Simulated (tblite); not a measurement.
C₄H₅N₃Si: saddle-point search

The run: saddle-point search of C₄H₅N₃Si. Method and program: GFN2-xTB saddle search (eigenvector following) and harmonic vibrations, gas phase (tblite 0.8.0).

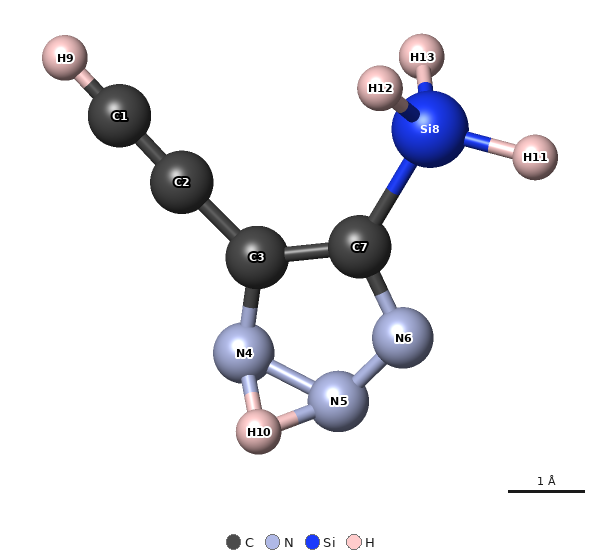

The starting structure (ball-and-stick view, seen at a tilt; atoms are numbered from 1 in the order of the input). Bond lengths as drawn: C–C 1.20 to 1.42 Å, C–H 1.05 Å, C–N 1.33 to 1.34 Å, C–Si 1.87 Å, H–N 1.19 to 1.20 Å, H–Si 1.46 to 1.47 Å and N–N 1.29 to 1.41 Å.

## Summary

```json
{"quantity": "outcome", "value": "converged"}
{"quantity": "total energy", "value": "−583.1670 eV"}
{"quantity": "point group", "value": "C1"}
{"quantity": "hardware", "value": "1 CPU thread, shared host"}
{"quantity": "wall time", "value": "1.7 s"}
{"quantity": "peak memory", "value": "0.19 GiB"}
```

## Input file
```
{"job": {"xc": "GFN2-xTB", "basis": "xTB", "kind": "saddle"}, "charge": 0, "multiplicity": 1}
C     -1.939399    -2.048187    -0.157514
C     -0.868047    -1.506109    -0.139951
C      0.358615    -0.827797    -0.116980
N      1.552216    -1.408406    -0.271029
N      2.494855    -0.360448    -0.160873
N      1.885686     0.761381     0.046454
C      0.568835     0.563502     0.035436
Si    -0.691882     1.947688     0.110802
H     -2.871513    -2.528363    -0.181342
H      2.522047    -1.381766     0.440638
H      0.029018     3.209937     0.223302
H     -1.541488     1.704729     1.281154
H     -1.498944     1.873841    -1.110096
```

The first line tells a small driver script what to run in tblite; the rest is the geometry in Å.

Command:
```bash
OMP_NUM_THREADS=1 python <driver script> task.json out
```

## Output
```
step      E/eV     max force
  0    -583.16547   0.0459
  1    -583.16692   0.0694
  2    -583.16698   0.0124
  3    -583.16701   0.0051
  4    -583.16700   0.0192
  5    -583.16702   0.0032
lowest wavenumbers (cm-1): -1590.9 24.3 90.2 137.4 177.4 193.0
```

## Trajectory as extended XYZ (Å, eV, eV/Å), 6 frames, from step=0 to step=5
```
13
Properties=species:S:1:pos:R:3:forces:R:3 step=0 energy=-583.16547
C    -1.9394   -2.0482   -0.1575   -0.0010  -0.0030  -0.0050
C    -0.8680   -1.5061   -0.1400    0.0010  -0.0010  -0.0200
C     0.3586   -0.8278   -0.1170   -0.0150   0.0110  -0.0040
N     1.5522   -1.4084   -0.2710   -0.0250  -0.0130  -0.0010
N     2.4949   -0.3604   -0.1609   -0.0190  -0.0230   0.0170
N     1.8857    0.7614    0.0465    0.0020  -0.0130  -0.0010
C     0.5688    0.5635    0.0354    0.0000   0.0090  -0.0150
Si   -0.6919    1.9477    0.1108    0.0060   0.0030   0.0030
H    -2.8715   -2.5284   -0.1813    0.0090  -0.0090   0.0110
H     2.5220   -1.3818    0.4406    0.0270   0.0360   0.0090
H     0.0290    3.2099    0.2233   -0.0020   0.0020  -0.0050
H    -1.5415    1.7047    1.2812    0.0100  -0.0100  -0.0020
H    -1.4989    1.8738   -1.1101    0.0060   0.0120   0.0120
13
Properties=species:S:1:pos:R:3:forces:R:3 step=1 energy=-583.16692
C    -1.9310   -2.0848   -0.1417    0.0490   0.0270   0.0000
C    -0.8760   -1.5099   -0.1416   -0.0610  -0.0330   0.0000
C     0.3457   -0.8224   -0.1257   -0.0010  -0.0020   0.0000
N     1.5387   -1.4107   -0.2644   -0.0020   0.0070   0.0020
N     2.4850   -0.3648   -0.1646   -0.0030   0.0040   0.0010
N     1.8794    0.7614    0.0236    0.0020  -0.0070  -0.0020
C     0.5612    0.5695    0.0090    0.0000   0.0000  -0.0010
Si   -0.6819    1.9681    0.1031   -0.0080   0.0160  -0.0080
H    -2.8511   -2.5890   -0.1482    0.0170   0.0090   0.0000
H     2.4979   -1.3778    0.4559   -0.0020   0.0010  -0.0010
H     0.0538    3.2161    0.2805   -0.0160  -0.0260  -0.0040
H    -1.5538    1.6835    1.2486    0.0090   0.0050  -0.0150
H    -1.4678    1.9610   -1.1346    0.0170   0.0010   0.0280
13
Properties=species:S:1:pos:R:3:forces:R:3 step=2 energy=-583.16698
C    -1.9308   -2.0831   -0.1512    0.0050   0.0020   0.0010
C    -0.8758   -1.5098   -0.1465   -0.0070  -0.0020  -0.0010
C     0.3459   -0.8224   -0.1262    0.0010  -0.0010   0.0000
N     1.5392   -1.4105   -0.2630   -0.0010   0.0010   0.0010
N     2.4853   -0.3648   -0.1595   -0.0010   0.0010   0.0010
N     1.8793    0.7609    0.0290    0.0010   0.0000   0.0000
C     0.5612    0.5691    0.0112    0.0010  -0.0010   0.0000
Si   -0.6820    1.9674    0.1056    0.0040  -0.0080  -0.0010
H    -2.8507   -2.5868   -0.1614    0.0020   0.0010   0.0000
H     2.4967   -1.3784    0.4597    0.0000   0.0010  -0.0010
H     0.0533    3.2168    0.2540    0.0070   0.0100   0.0020
H    -1.5365    1.6993    1.2663   -0.0050  -0.0020   0.0070
H    -1.4853    1.9422   -1.1180   -0.0050   0.0000  -0.0090
13
Properties=species:S:1:pos:R:3:forces:R:3 step=3 energy=-583.16701
C    -1.9309   -2.0836   -0.1426   -0.0030  -0.0030   0.0010
C    -0.8759   -1.5103   -0.1415    0.0030   0.0040  -0.0010
C     0.3457   -0.8227   -0.1254    0.0000   0.0000   0.0000
N     1.5388   -1.4107   -0.2641    0.0000   0.0000   0.0000
N     2.4849   -0.3647   -0.1645    0.0000   0.0000   0.0000
N     1.8792    0.7613    0.0235    0.0000   0.0000   0.0000
C     0.5611    0.5692    0.0091    0.0000   0.0000   0.0000
Si   -0.6820    1.9675    0.1035    0.0000  -0.0010  -0.0010
H    -2.8506   -2.5874   -0.1496    0.0000   0.0000   0.0000
H     2.4979   -1.3773    0.4562    0.0000   0.0000   0.0000
H     0.0530    3.2145    0.2781    0.0000   0.0000   0.0000
H    -1.5527    1.6851    1.2492    0.0000   0.0000   0.0000
H    -1.4685    1.9592   -1.1318    0.0000   0.0000   0.0000
13
Properties=species:S:1:pos:R:3:forces:R:3 step=4 energy=-583.16700
C    -1.9303   -2.0869   -0.1285    0.0110   0.0070   0.0000
C    -0.8768   -1.5105   -0.1344   -0.0110  -0.0070   0.0000
C     0.3447   -0.8224   -0.1248    0.0000   0.0000   0.0000
N     1.5372   -1.4109   -0.2662    0.0000   0.0000   0.0000
N     2.4838   -0.3648   -0.1723   -0.0010   0.0000   0.0000
N     1.8789    0.7616    0.0152   -0.0010   0.0000   0.0000
C     0.5607    0.5697    0.0057    0.0000   0.0010   0.0000
Si   -0.6816    1.9688    0.1000   -0.0090   0.0110   0.0000
H    -2.8495   -2.5918   -0.1300    0.0020   0.0010   0.0000
H     2.4989   -1.3760    0.4507    0.0000   0.0000   0.0000
H     0.0530    3.2104    0.3171   -0.0100  -0.0160  -0.0030
H    -1.5785    1.6643    1.2208    0.0100   0.0040  -0.0140
H    -1.4406    1.9886   -1.1534    0.0090   0.0000   0.0170
13
Properties=species:S:1:pos:R:3:forces:R:3 step=5 energy=-583.16702
C    -1.9305   -2.0854   -0.1364    0.0010   0.0010   0.0000
C    -0.8764   -1.5103   -0.1386   -0.0010  -0.0010   0.0000
C     0.3452   -0.8225   -0.1253    0.0000   0.0000   0.0000
N     1.5380   -1.4108   -0.2650    0.0000   0.0000   0.0000
N     2.4843   -0.3648   -0.1678    0.0000   0.0000   0.0000
N     1.8790    0.7614    0.0199    0.0000   0.0000   0.0000
C     0.5608    0.5694    0.0075    0.0000   0.0000   0.0000
Si   -0.6818    1.9682    0.1019    0.0010  -0.0020   0.0000
H    -2.8499   -2.5898   -0.1409    0.0000   0.0000   0.0000
H     2.4982   -1.3768    0.4539    0.0000   0.0000   0.0000
H     0.0529    3.2124    0.2951    0.0020   0.0020   0.0010
H    -1.5637    1.6764    1.2364   -0.0020  -0.0010   0.0020
H    -1.4562    1.9726   -1.1409   -0.0010   0.0000  -0.0030
```

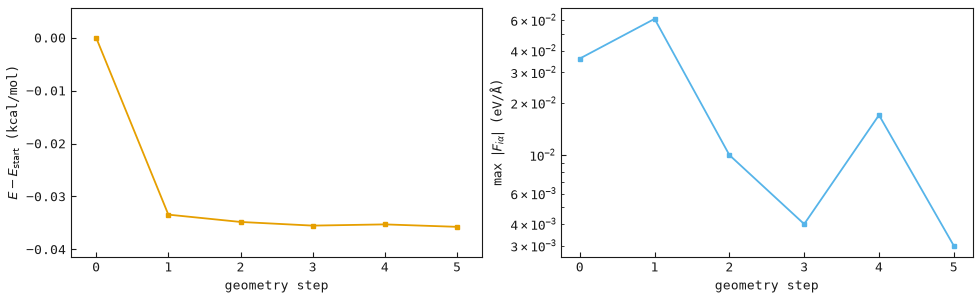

Progress of the saddle-point search, step by step (steps are counted from 0).

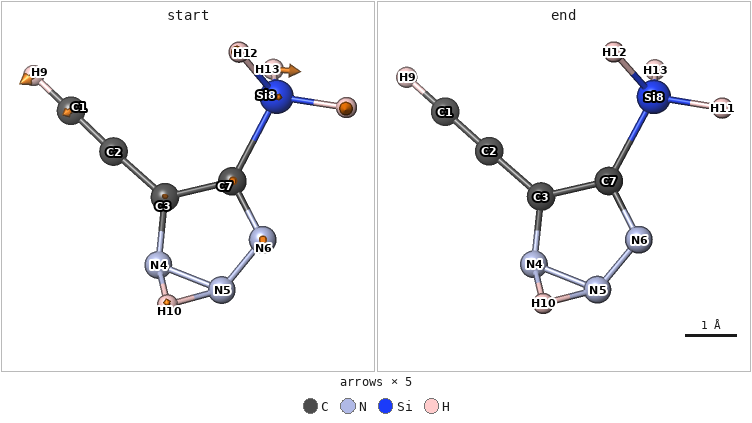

Before (left) and after (right) the saddle-point search, at one scale (ball-and-stick view, seen at a tilt). The orange arrows give the displacements, magnified 5 times. The atom that moves furthest after the best rigid fit is H13 (0.11 Å). By element the largest moves are H 0.11 Å, C 0.04 Å, N 0.03 Å, Si 0.02 Å. Over 5 geometry steps the energy falls by 0.04 kcal/mol. Largest force component: 0.036 eV/Å at the start, 0.003 eV/Å at the end. (Atoms are counted from 1 in the order of the input.)

Hardware: one thread of Arm Neoverse V1. The machine was shared with other jobs.
